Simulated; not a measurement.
# Liquid SiO₀.₅ at 3700 K: density of states

Liquid SiO₀.₅ at 3700 K. The cell, 79 atoms, is a snapshot of molecular dynamics with a classical force field. A PBE calculation by the program (a plane-wave cutoff of 420 eV and the Γ point alone). The curves show what each element contributes.

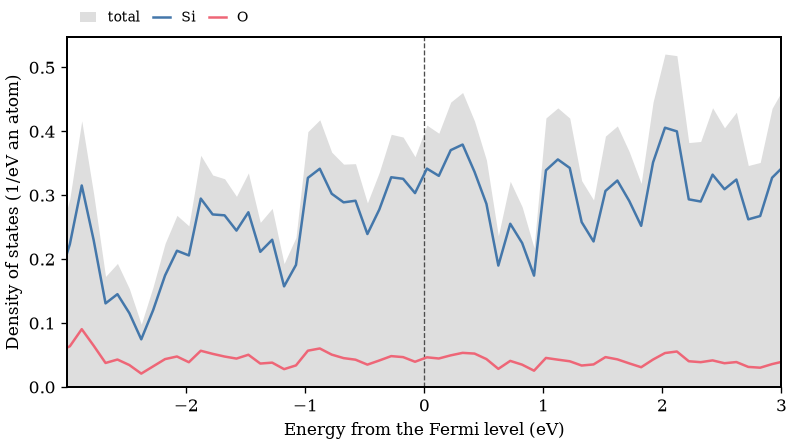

There is no gap: within half an eV of the Fermi level the cell has 0.39 states per eV and atom on average, mostly Si p (about 70 %), then Si s (15 %). Another cell of the same composition would give a somewhat different curve.

Run time: 18 s on 4 threads of Arm Neoverse V1, shared host (SCF and DOS, PBE, Si53O26, 79 atoms, k-mesh 1×1×1, cutoff 420 eV).
